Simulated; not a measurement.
## Si$_{32}$FC$_{32}$: single-point calculation (part 1 of 2)

The run: single-point calculation of Si$_{32}$FC$_{32}$ (defect cell, 65 atoms in the cell). Method and program: DFT, HSE06, PAW, plane waves (unnamed code).

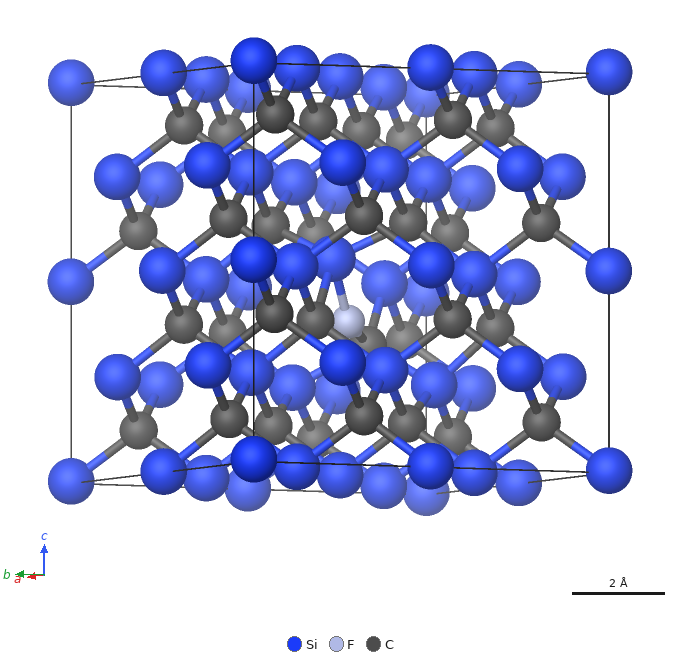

*The structure as given in the input (ball-and-stick view of the cell of the calculation, seen at an oblique angle).*

## The input
```yaml
crystal:
  lattice:
    - [8.713706, 0.000000, 0.000000]
    - [0.000000, 8.713706, 0.000000]
    - [0.000000, 0.000000, 8.713706]
  atoms:
    - { symbol: Si, position: [0.999798, 0.999975, 0.005555] }
    - { symbol: Si, position: [0.997974, 0.001822, 0.506136] }
    - { symbol: Si, position: [0.002159, 0.501424, 0.002580] }
    - { symbol: Si, position: [0.998922, 0.500919, 0.506787] }
    - { symbol: Si, position: [0.498778, 0.997404, 0.002385] }
    - { symbol: Si, position: [0.499169, 0.001105, 0.506627] }
    - { symbol: Si, position: [0.499641, 0.500169, 0.007711], spin: 0.077 }
    - { symbol: Si, position: [0.250624, 0.250484, 0.006715] }
    - { symbol: Si, position: [0.250247, 0.251218, 0.505258] }
    - { symbol: Si, position: [0.248939, 0.750836, 0.007458] }
    - { symbol: Si, position: [0.239404, 0.760528, 0.509951] }
    - { symbol: Si, position: [0.751783, 0.247535, 0.001830] }
    - { symbol: Si, position: [0.757473, 0.242470, 0.509921] }
    - { symbol: Si, position: [0.748760, 0.749164, 0.006869] }
    - { symbol: Si, position: [0.748568, 0.749658, 0.505500] }
    - { symbol: Si, position: [0.249609, 0.000713, 0.254932] }
    - { symbol: Si, position: [0.248582, 0.003233, 0.756444] }
    - { symbol: Si, position: [0.249000, 0.502560, 0.257249] }
    - { symbol: Si, position: [0.245119, 0.503204, 0.760468], spin: 0.077 }
    - { symbol: Si, position: [0.750627, 0.997440, 0.253365] }
    - { symbol: Si, position: [0.749229, 0.999697, 0.755393] }
    - { symbol: Si, position: [0.765092, 0.497720, 0.242060] }
    - { symbol: Si, position: [0.748480, 0.501032, 0.756184], spin: 0.077 }
    - { symbol: Si, position: [0.002567, 0.249319, 0.253665] }
    - { symbol: Si, position: [0.000254, 0.250341, 0.755451] }
    - { symbol: Si, position: [0.999048, 0.750194, 0.255173] }
    - { symbol: Si, position: [0.996477, 0.751476, 0.756631] }
    - { symbol: Si, position: [0.502219, 0.234126, 0.241436] }
    - { symbol: Si, position: [0.499091, 0.251363, 0.756454], spin: 0.077 }
    - { symbol: Si, position: [0.497568, 0.751219, 0.257518] }
    - { symbol: Si, position: [0.497175, 0.754472, 0.760137], spin: 0.077 }
    - { symbol: Si, position: [0.456391, 0.543904, 0.547197], spin: 0.077 }
    - { symbol: F, position: [0.541164, 0.456179, 0.396406], spin: 0.077 }
    - { symbol: C, position: [0.126323, 0.124805, 0.129994] }
    - { symbol: C, position: [0.124631, 0.126856, 0.629805] }
    - { symbol: C, position: [0.124462, 0.625470, 0.130928] }
    - { symbol: C, position: [0.121002, 0.627503, 0.633210] }
    - { symbol: C, position: [0.628626, 0.116359, 0.121458] }
    - { symbol: C, position: [0.624179, 0.126470, 0.631681] }
    - { symbol: C, position: [0.625122, 0.623271, 0.134411] }
    - { symbol: C, position: [0.624910, 0.631323, 0.636977], spin: 0.077 }
    - { symbol: C, position: [0.377281, 0.374813, 0.133817] }
    - { symbol: C, position: [0.369103, 0.375607, 0.637414], spin: 0.077 }
    - { symbol: C, position: [0.375168, 0.875922, 0.130682] }
    - { symbol: C, position: [0.373269, 0.879398, 0.632915] }
    - { symbol: C, position: [0.883350, 0.371586, 0.121887] }
    - { symbol: C, position: [0.874335, 0.376116, 0.631691] }
    - { symbol: C, position: [0.875467, 0.873970, 0.129922] }
    - { symbol: C, position: [0.873372, 0.875963, 0.629892] }
    - { symbol: C, position: [0.376992, 0.126337, 0.379993] }
    - { symbol: C, position: [0.375043, 0.126459, 0.881406] }
    - { symbol: C, position: [0.359237, 0.641983, 0.383210], spin: 0.077 }
    - { symbol: C, position: [0.374289, 0.626184, 0.884392], spin: 0.077 }
    - { symbol: C, position: [0.876578, 0.123935, 0.377425] }
    - { symbol: C, position: [0.876332, 0.123897, 0.878555] }
    - { symbol: C, position: [0.874008, 0.623645, 0.380279] }
    - { symbol: C, position: [0.873505, 0.625630, 0.881547] }
    - { symbol: C, position: [0.124765, 0.376145, 0.381259] }
    - { symbol: C, position: [0.125180, 0.375098, 0.881650] }
    - { symbol: C, position: [0.119961, 0.880454, 0.379977] }
    - { symbol: C, position: [0.124553, 0.875824, 0.880885] }
    - { symbol: C, position: [0.659506, 0.339948, 0.347482], spin: 0.077 }
    - { symbol: C, position: [0.624804, 0.375657, 0.881536], spin: 0.077 }
    - { symbol: C, position: [0.624524, 0.875860, 0.381299] }
    - { symbol: C, position: [0.624863, 0.874905, 0.881259] }
  symmetry: { detect: false }
kpoints:
  mp_grid: { grid: [1, 1, 1], shift: [0.25, 0.25, 0.25] }
hamiltonian:
  xc: hse06
magnetization:
  spin_polarized: true
scf:
  occupations: { method: fermi_dirac, width: 0.01 }
output:
  forces: true
  eigenvalues: true
  populations: true
  eigenstates: { kpoints: [[0.25, 0.25, 0.25]], e_range: [-6.0, 6.0], localisation: true }
  write_density: true
  write_potential: true
  elf: true
  volumetric_format: npy
```

Run on 8 threads of Arm Neoverse-V2, 14 GiB of memory available, shared host.

Command:
```bash
dft run in.yaml --threads 8 --pin off --max-ram 13300MiB --runs-dir r --events-out ev --progress --plain
```

## Output
```
Pseudopotentials: kind: paw
Functional definition: HSE06
  parameter a = 0.25
  parameter omega = 0.11/bohr
  exchange = pbe_x - a*pbe_x_sr(omega) + a*exact_x_sr(omega)
  correlation = pbe_c
Crystal: 65 atoms, lattice volume = 661.620 Å³
Basis set: ecut = 420 eV, 13037 PW (Γ), exchange–correlation on 120×120×120 points (8 copies of the dense FFT grid, shifted against one another)
Bands: 198, of which v1, the nominal top of the filled ones, is band 132 counted from 1 (131 counted from 0)
Symmetry: 1 space group operations
k-points: 1
Non-local potential: Si, projectors of the file, l = 0: 2, l = 1: 2, l = 2: 2
Non-local potential: F, projectors of the file, l = 0: 2, l = 1: 2, l = 2: 1
Non-local potential: C, projectors of the file, l = 0: 2, l = 1: 2, l = 2: 1
PAW form: soft (Blöchl's): semilocal exchange-correlation on the pseudo side does not see the compensation charge
PAW frozen core: Si, regenerated for the run's functional, and the local potential with it (the file was generated under x = pbe(κ = 0.804, μ = 0.2195149727645171), c = pbe(β = 0.06672455060314922))
PAW frozen core: F, regenerated for the run's functional, and the local potential with it (the file was generated under x = pbe(κ = 0.804, μ = 0.2195149727645171), c = pbe(β = 0.06672455060314922))
PAW frozen core: C, regenerated for the run's functional, and the local potential with it (the file was generated under x = pbe(κ = 0.804, μ = 0.2195149727645171), c = pbe(β = 0.06672455060314922))
PAW one-centre angular grid: Si, 110 points (default); XC on 64 Gauss nodes
PAW one-centre angular grid: F, 110 points (default); XC on 64 Gauss nodes
PAW one-centre angular grid: C, 110 points (default); XC on 64 Gauss nodes
Initial density: superposition of atomic densities (chi_scale 0.1, normalization cell, long waves kept (reshape's long-wave potential 0.93 eV rms))
Starting moments: Σ|m| = 1.001 μB on 13 of 65 sites
Initial wavefunctions: pseudopotential atomic-orbital guess
Functional: x = pbe(κ = 0.804, μ = 0.2195149727645171), c = pbe(β = 0.06672455060314922), warm-up for x = pbe(κ = 0.804, μ = 0.2195149727645171) + 0.25 (exact − pbe) at short range (hse, ω = 0.20786987370883472 Å⁻¹), c = pbe(β = 0.06672455060314922); HSE06 as pw.x's `hse` composes it (authors' and Libxc's form: `xc: wpbeh`)
SCF iter   1: F=—  HF=-29286.395948 eV  |F-HF|=—  |Δ(HF+E_count)|=         —  Δρ=1.12e-1 (↑1.12e-1 ↓1.11e-1)  dr2=5.32e2  dr2_m=2.09e-2  M=0.447 μB ∫|m|=0.487 μB  β_m=0.30  ethr=1.00e-1  ⟨swp⟩=6.0  Hψ=1506  notcnv=0
preconditioner: auto → Kerker (q_TF=auto, 2.339 Å⁻¹)  [metal: Δε(μ)=0.019 eV  Ē_g=12.951 eV  σ=0.010 eV  W_gap=0.44  n_scr=146 (ndim 8)  ℏωp=23.4 eV  f_vac=0.000  D(μ)=40.96/eV (n_scr^D=436)]
spin=Collinear: Kerker preconditioning applied to the charge; magnetization (m = ρ↑ − ρ↓) channel mixes plain (no charge-response kernel on spin).
SCF iter   2: F=—  HF=-29219.759353 eV  |F-HF|=—  |Δ(HF+E_count)|=    6.66e1  Δρ=5.29e-2 (↑5.22e-2 ↓5.29e-2)  dr2=9.89e1  dr2_m=1.25e-2  M=0.509 μB ∫|m|=0.534 μB  β_m=0.30  ethr=1.00e-1  ⟨swp⟩=4.0  Hψ=817  notcnv=0
preconditioner: auto → none  [insulator: Δε(μ)=0.022 eV  Ē_g=12.566 eV  σ=0.010 eV  W_gap=0.51  n_scr=146 (ndim 8)  ℏωp=23.3 eV  f_vac=0.000  D(μ)=37.03/eV (n_scr^D=364)]
SCF iter   3: F=—  HF=-29196.173178 eV  |F-HF|=—  |Δ(HF+E_count)|=    2.36e1  Δρ=2.29e-2 (↑2.29e-2 ↓2.27e-2)  dr2=2.00e1  dr2_m=1.22e-2  M=0.839 μB ∫|m|=0.853 μB  β_m=0.30  ethr=3.76e-2  ⟨swp⟩=6.0  Hψ=976  notcnv=0  defer=4
SCF iter   4: F=—  HF=-29192.525511 eV  |F-HF|=—  |Δ(HF+E_count)|=    3.65e0  Δρ=1.26e-2 (↑1.26e-2 ↓1.25e-2)  dr2=5.52e0  dr2_m=9.13e-3  M=0.976 μB ∫|m|=0.994 μB  β_m=0.30  ethr=7.60e-3  ⟨swp⟩=4.5  Hψ=865  notcnv=0  defer=4
SCF iter   5: F=—  HF=-29191.431732 eV  |F-HF|=—  |Δ(HF+E_count)|=    1.09e0  Δρ=6.83e-3 (↑6.77e-3 ↓6.83e-3)  dr2=1.13e0  dr2_m=9.82e-3  M=0.998 μB ∫|m|=1.025 μB  β_m=0.30  ethr=2.10e-3  ⟨swp⟩=7.0  Hψ=1196  notcnv=0
SCF iter   6: F=—  HF=-29191.291376 eV  |F-HF|=—  |Δ(HF+E_count)|=   1.40e-1  Δρ=4.19e-3 (↑3.84e-3 ↓4.19e-3)  dr2=3.55e-1  dr2_m=4.28e-3  M=1.000 μB ∫|m|=1.036 μB  β_m=0.30  ethr=4.31e-4  ⟨swp⟩=7.0  Hψ=1065  notcnv=0
SCF iter   7: F=—  HF=-29191.230857 eV  |F-HF|=—  |Δ(HF+E_count)|=   6.05e-2  Δρ=1.52e-3 (↑1.32e-3 ↓1.52e-3)  dr2=4.39e-2  dr2_m=2.99e-3  M=1.000 μB ∫|m|=1.047 μB  β_m=0.30  ethr=1.35e-4  ⟨swp⟩=7.0  Hψ=1045  notcnv=0
Mixer restart at iter 7: flushing history
spin-set hold released at iteration 7 (site moments contracting): the magnetisation degrees of freedom join the quasi-Newton model from the next iteration; the mixer history was flushed
SCF iter   8: F=—  HF=-29191.229666 eV  |F-HF|=—  |Δ(HF+E_count)|=   1.19e-3  Δρ=7.83e-4 (↑7.11e-4 ↓7.83e-4)  dr2=1.02e-2  dr2_m=1.47e-3  M=1.000 μB ∫|m|=1.056 μB  β_m=0.30  ethr=1.67e-5  ⟨swp⟩=8.0  Hψ=1192  notcnv=0
SCF iter   9: F=—  HF=-29191.231688 eV  |F-HF|=—  |Δ(HF+E_count)|=   2.02e-3  Δρ=5.92e-4 (↑5.90e-4 ↓5.92e-4)  dr2=3.86e-3  dr2_m=1.12e-3  M=1.000 μB ∫|m|=1.064 μB  β_m=0.35  ethr=3.88e-6  ⟨swp⟩=8.0  Hψ=1090  notcnv=0
SCF iter  10: F=—  HF=-29191.234898 eV  |F-HF|=—  |Δ(HF+E_count)|=   3.21e-3  Δρ=2.99e-4 (↑2.99e-4 ↓2.95e-4)  dr2=5.15e-4  dr2_m=3.49e-4  M=1.000 μB ∫|m|=1.077 μB  β_m=0.39  ethr=1.47e-6  ⟨swp⟩=5.5  Hψ=1012  notcnv=0
SCF iter  11: F=—  HF=-29191.236253 eV  |F-HF|=—  |Δ(HF+E_count)|=   1.35e-3  Δρ=1.32e-4 (↑1.32e-4 ↓1.01e-4)  dr2=7.67e-5  dr2_m=7.16e-5  M=1.000 μB ∫|m|=1.089 μB  β_m=0.44  ethr=1.96e-7  ⟨swp⟩=4.5  Hψ=935  notcnv=0
SCF iter  12: F=—  HF=-29191.236454 eV  |F-HF|=—  |Δ(HF+E_count)|=   2.01e-4  Δρ=5.94e-5 (↑5.94e-5 ↓5.36e-5)  dr2=3.06e-5  dr2_m=1.55e-5  M=1.000 μB ∫|m|=1.094 μB  β_m=0.45  ethr=2.92e-8  ⟨swp⟩=4.5  Hψ=902  notcnv=0
SCF iter  13: F=—  HF=-29191.236487 eV  |F-HF|=—  |Δ(HF+E_count)|=   3.29e-5  Δρ=3.35e-5 (↑3.35e-5 ↓2.96e-5)  dr2=1.10e-5  dr2_m=4.83e-6  M=1.000 μB ∫|m|=1.096 μB  β_m=0.49  ethr=1.16e-8  ⟨swp⟩=3.5  Hψ=826  notcnv=0
SCF iter  14: F=-29191.236496 eV  HF=-29191.236499 eV  |F-HF|=3.18e-6  |Δ(HF+E_count)|=   1.23e-5  Δρ=1.74e-5 (↑1.74e-5 ↓1.42e-5)  dr2=6.43e-6  dr2_m=1.02e-6  M=1.000 μB ∫|m|=1.097 μB  ethr=4.19e-9  ⟨swp⟩=3.5  Hψ=844  notcnv=0
SCF 1 stopped early in 14 iterations: F = -29191.236496 eV  dr2 = 6.43e-6
  greatest PAW one-centre occupation: 0.939 electrons in one spin orbital (limit 2), on the F atom at site 32 (counted from 0), in its partial waves of l = 0
Initial density: handed on by an earlier stage of this run
Starting moments: Σ|m| = 1.001 μB on 13 of 65 sites; this step starts from the density that it was given
Initial wavefunctions: those handed on with the density
Functional: x = pbe(κ = 0.804, μ = 0.2195149727645171) + 0.25 (exact − pbe) at short range (hse, ω = 0.20786987370883472 Å⁻¹), c = pbe(β = 0.06672455060314922); HSE06 as pw.x's `hse` composes it (authors' and Libxc's form: `xc: wpbeh`)
Exchange kernel: α = 0.2500, screened, ω = 0.2079 Å⁻¹, Wigner–Seitz truncation, v(0) = 831.1619 eV·Å³, q-mesh 1×1×1, nearest image of the exchange supercell L = 8.71 Å, pair-density grid 45×45×45, without the augmentation charges, whose exchange is taken in its separable form (sized by the pseudopotential files, 60×60×60 at the most)
Frozen-core exchange: fock
SCF iter   1: F=—  HF=-29211.381970 eV  |F-HF|=—  |Δ(HF+E_count)|=         —  Δρ=2.97e-3 (↑2.97e-3 ↓2.95e-3)  dr2=1.43e-1  dr2_m=3.03e-4  M=1.000 μB ∫|m|=1.124 μB  β_m=0.30  ethr=2.45e-8  ⟨swp⟩=15.0  Hψ=3035  notcnv=0
preconditioner: auto → none  [insulator: Δε(μ)=0.692 eV  Ē_g=13.894 eV  σ=0.010 eV  W_gap=1.00  n_scr=146 (ndim 8)  ℏωp=23.3 eV  f_vac=0.000  D(μ)=0.00/eV (n_scr^D=0)]
SCF iter   2: F=—  HF=-29211.433732 eV  |F-HF|=—  |Δ(HF+E_count)|=   5.18e-2  Δρ=2.22e-3 (↑2.22e-3 ↓2.20e-3)  dr2=6.85e-2  dr2_m=3.13e-4  M=1.000 μB ∫|m|=1.130 μB  β_m=0.52  ethr=2.45e-8  ⟨swp⟩=5.0  Hψ=1817  notcnv=0
SCF iter   3: F=—  HF=-29211.405335 eV  |F-HF|=—  |Δ(HF+E_count)|=   2.84e-2  Δρ=5.22e-4 (↑5.22e-4 ↓4.87e-4)  dr2=6.07e-3  dr2_m=1.01e-4  M=1.000 μB ∫|m|=1.134 μB  β_m=0.54  ethr=2.45e-8  ⟨swp⟩=5.0  Hψ=1744  notcnv=0
SCF iter   4: F=—  HF=-29211.404838 eV  |F-HF|=—  |Δ(HF+E_count)|=   4.98e-4  Δρ=1.76e-4 (↑1.76e-4 ↓1.76e-4)  dr2=3.40e-3  dr2_m=6.55e-6  M=1.000 μB ∫|m|=1.134 μB  β_m=0.47  ethr=2.45e-8  ⟨swp⟩=5.0  Hψ=1543  notcnv=0
SCF iter   5: F=—  HF=-29211.403969 eV  |F-HF|=—  |Δ(HF+E_count)|=   8.69e-4  Δρ=8.60e-5 (↑8.60e-5 ↓8.01e-5)  dr2=1.47e-4  dr2_m=8.20e-6  M=1.000 μB ∫|m|=1.134 μB  β_m=0.47  ethr=2.45e-8  ⟨swp⟩=4.0  Hψ=1121  notcnv=0
SCF iter   6: F=-29211.403946 eV  HF=-29211.403953 eV  |F-HF|=6.87e-6  |Δ(HF+E_count)|=   1.61e-5  Δρ=3.12e-5 (↑3.10e-5 ↓3.12e-5)  dr2=1.69e-5  dr2_m=2.57e-6  M=1.000 μB ∫|m|=1.135 μB  ethr=2.45e-8  ⟨swp⟩=4.0  Hψ=963  notcnv=0
SCF 2 stopped early in 6 iterations: F = -29211.403946 eV  dr2 = 1.69e-5
  Residual-converged pass: ⟨swp⟩=3.5  Hψ=923  notcnv=0  max |occ|·‖R‖ = 5.6e-6 eV (tolerance 6.7e-6 eV)  dr2=1.70e-5  dr2_m=2.57e-6  dr2_onsite=5.19e-7  max |Δocc| = 1.9e-22
  greatest PAW one-centre occupation: 0.942 electrons in one spin orbital (limit 2), on the F atom at site 32 (counted from 0), in its partial waves of l = 0
hybrid outer 1: dexx = +9.343e-2 eV, tail = 5.99e-5 eV
SCF iter   1: F=—  HF=-29211.403472 eV  |F-HF|=—  |Δ(HF+E_count)|=         —  Δρ=1.90e-5 (↑1.90e-5 ↓1.65e-5)  dr2=2.29e-6  dr2_m=1.28e-6  M=1.000 μB ∫|m|=1.135 μB  β_m=0.30  ethr=1.14e-7  ⟨swp⟩=6.5  Hψ=1055  notcnv=0
preconditioner: auto → none  [insulator: Δε(μ)=0.743 eV  Ē_g=13.898 eV  σ=0.010 eV  W_gap=1.00  n_scr=146 (ndim 8)  ℏωp=23.3 eV  f_vac=0.000  D(μ)=0.00/eV (n_scr^D=0)]
SCF iter   2: F=—  HF=-29211.403475 eV  |F-HF|=—  |Δ(HF+E_count)|=   2.26e-6  Δρ=1.47e-5 (↑1.47e-5 ↓1.21e-5)  dr2=6.43e-7  dr2_m=8.11e-7  M=1.000 μB ∫|m|=1.135 μB  β_m=0.44  ethr=8.11e-10  ⟨swp⟩=5.5  Hψ=915  notcnv=0
SCF iter   3: F=—  HF=-29211.403476 eV  |F-HF|=—  |Δ(HF+E_count)|=   1.41e-6  Δρ=8.05e-6 (↑8.05e-6 ↓7.01e-6)  dr2=1.78e-7  dr2_m=2.76e-7  M=1.000 μB ∫|m|=1.135 μB  β_m=0.57  ethr=2.35e-10  ⟨swp⟩=6.0  Hψ=955  notcnv=0
SCF iter   4: F=—  HF=-29211.403477 eV  |F-HF|=—  |Δ(HF+E_count)|=   6.69e-7  Δρ=4.71e-6 (↑4.71e-6 ↓3.25e-6)  dr2=4.16e-7  dr2_m=7.94e-8  M=1.000 μB ∫|m|=1.135 μB  β_m=0.53  ethr=6.53e-11  ⟨swp⟩=6.0  Hψ=1071  notcnv=0
SCF iter   5: F=—  HF=-29211.403477 eV  |F-HF|=—  |Δ(HF+E_count)|=   1.07e-7  Δρ=1.62e-6 (↑1.62e-6 ↓1.37e-6)  dr2=6.01e-8  dr2_m=5.46e-9  M=1.000 μB ∫|m|=1.135 μB  β_m=0.53  ethr=6.53e-11  ⟨swp⟩=6.0  Hψ=938  notcnv=0
SCF iter   6: F=—  HF=-29211.403477 eV  |F-HF|=—  |Δ(HF+E_count)|=   1.93e-9  Δρ=7.94e-7 (↑7.94e-7 ↓6.46e-7)  dr2=1.13e-8  dr2_m=8.73e-10  M=1.000 μB ∫|m|=1.135 μB  β_m=0.61  ethr=2.22e-11  ⟨swp⟩=6.5  Hψ=862  notcnv=0  defer=2
SCF iter   7: F=—  HF=-29211.403477 eV  |F-HF|=—  |Δ(HF+E_count)|=  1.31e-10  Δρ=3.18e-7 (↑2.84e-7 ↓3.18e-7)  dr2=4.06e-9  dr2_m=7.50e-11  M=1.000 μB ∫|m|=1.135 μB  β_m=0.52  ethr=4.18e-12  ⟨swp⟩=6.0  Hψ=975  notcnv=0  defer=2
SCF iter   8: F=-29211.403477 eV  HF=-29211.403477 eV  |F-HF|=4.04e-10  |Δ(HF+E_count)|=   1.03e-9  Δρ=1.77e-7 (↑1.49e-7 ↓1.77e-7)  dr2=5.64e-10  dr2_m=2.58e-11  M=1.000 μB ∫|m|=1.135 μB  ethr=1.78e-12 (applied; sched 1.50e-12)  ⟨swp⟩=5.5  Hψ=745  notcnv=0  defer=6
SCF 3 converged in 8 iterations: F = -29211.403477 eV  dr2 = 5.64e-10
  Residual-converged pass: ⟨swp⟩=3.0  Hψ=745  notcnv=0  max |occ|·‖R‖ = 2.4e-7 eV (tolerance 2.7e-7 eV)  dr2=5.66e-10  dr2_m=2.68e-11  dr2_onsite=1.73e-11  max |Δocc| = 3.4e-25
```

Run time: the HSE06 single point behind this (65 atoms in its input) needed 3.6 min (wall time) on 8 threads of Arm Neoverse V2. The machine was shared, so the time is rough. The unnamed code was a development build.
